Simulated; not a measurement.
# Band structures of BN and GaN

BN and GaN in single layers of one structure, both computed with PBE. They differ in one element alone, B and Ga, which stand in one column of the periodic table. Each panel has its zero at its own valence-band top.

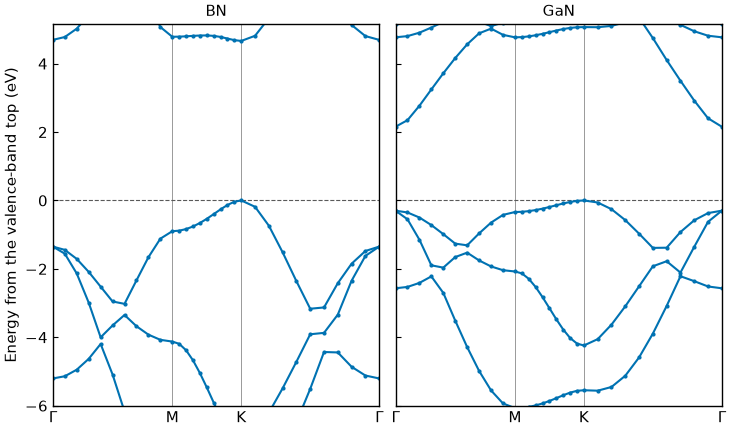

| compound | a (Å) | gap on the path (eV) | kind | valence top | conduction bottom |
| --- | --- | --- | --- | --- | --- |
| BN | 2.51 | 4.66 | direct | K | K |
| GaN | 3.21 | 2.16 | indirect | K | Γ |

From BN to GaN the gap falls, from 4.66 to 2.16 eV. BN is direct and GaN is indirect.

Wall times of the underlying runs (SCF and bands, PBE, 2 atoms, k-mesh 9×9×1, cutoff 420 eV), all on 1 × NVIDIA H100 80GB HBM3 (shared by up to 6 runs) with 3 threads of AMD EPYC 7R13 (Zen 3), shared host:

| formula | wall time |
| --- | --- |
| BN | 4.8 s |
| GaN | 8.6 s |
